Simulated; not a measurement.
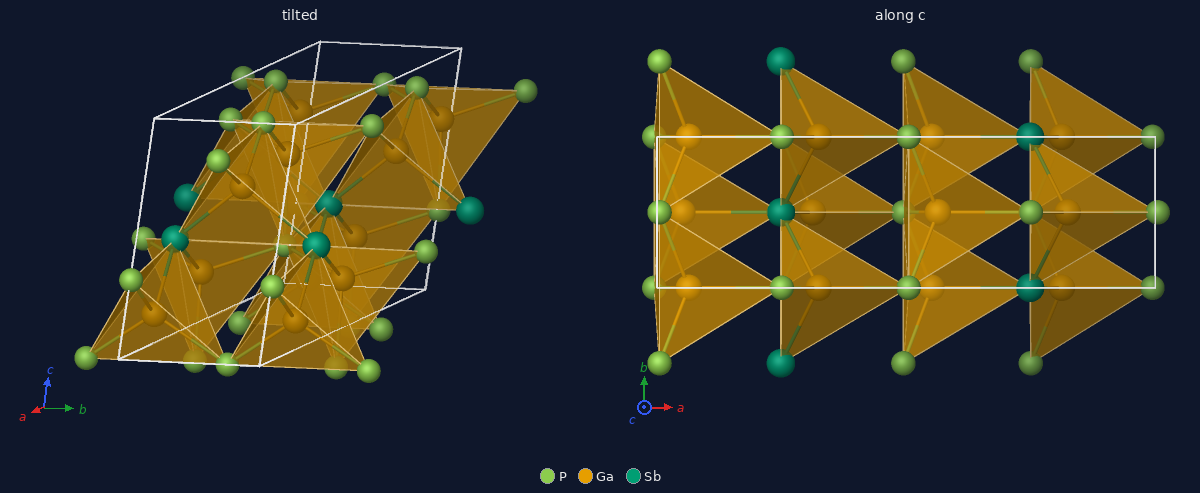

The figure gives a polyhedral picture of the atoms, viewed slightly off an axis and along the c axis. The edges of the conventional unit cell are marked. A few atoms beyond the faces are included.

Ga$_{4}$SbP$_{3}$, space group Cm (No. 8), a = 14.762 Å, b = 3.963 Å, c = 6.862 Å, α = 90.00°, β = 117.60°, γ = 90.00°. It goes back to a structure type filled with these elements by a generator (whether the compound takes this form wasn't checked). Earlier steps of the study, as a rule a relaxation of our own, may have changed the cell and positions, so they can lie some per cent off the listed ones. It was the input of a calculation with the program.

This one geometry was computed with an electronic-structure code (DFT, plane waves, PAW) at five levels of theory: PBE with spin-orbit coupling, PBE0, HSE06, r2SCAN and PBE. It was relaxed beforehand with r2SCAN.

Which level gives the highest pressure at this volume, and what does that say about its equilibrium volume?

Answer. Highest: PBE with spin-orbit coupling (2.2 GPa) and PBE (2.3 GPa), which points to the largest equilibrium volume. Lowest, with the smallest volume: PBE0 (0.3 GPa) and r2SCAN (0.0 GPa). Levels within 0.5 GPa of each other can't be told apart.

How does the band gap change with the level of theory?

Answer. PBE with spin-orbit coupling: a gap of 0.11 eV, direct; PBE: a gap of 0.18 eV, direct; r2SCAN: a gap of 0.54 eV, direct; HSE06: a gap of 0.92 eV, direct; PBE0: a gap of 1.56 eV, direct.

Collect the results in a table.

Answer.
| level | cutoff (eV) | k-mesh of the run's cell | gap (eV) | pressure (GPa) |
| --- | --- | --- | --- | --- |
| PBE with spin-orbit coupling | 420 | 6×6×4 | 0.11 | 2.2 |
| PBE0 | 420 | 4×4×4 | 1.56 | 0.3 |
| HSE06 | 420 | 4×4×4 | 0.92 | 0.5 |
| r2SCAN | 500 | 6×6×4 | 0.54 | 0.0 |
| PBE | 420 | 6×6×4 | 0.18 | 2.3 |

Gaps are taken on the k-mesh, the band path or extra points of each run.

Time and hardware: 5 timed runs behind this (inputs of 8 atoms) needed 20 s to 4.7 min of wall time each (median 1.7 min), on 4 threads of Arm Neoverse V2. Among them: PBE band structure, 20 s; r2SCAN single point, 24 s; HSE06 single point, 4.6 min; PBE0 single point, 4.7 min. Launch command: `dft run input.yaml --threads 4 --pin off --max-ram 6451MiB --backend cpu --events-out ev --progress --plain --runs-dir out`. The times give a sense of scale, and aren't a controlled comparison. The hosts were shared, so the times are rough. The program was a development build.
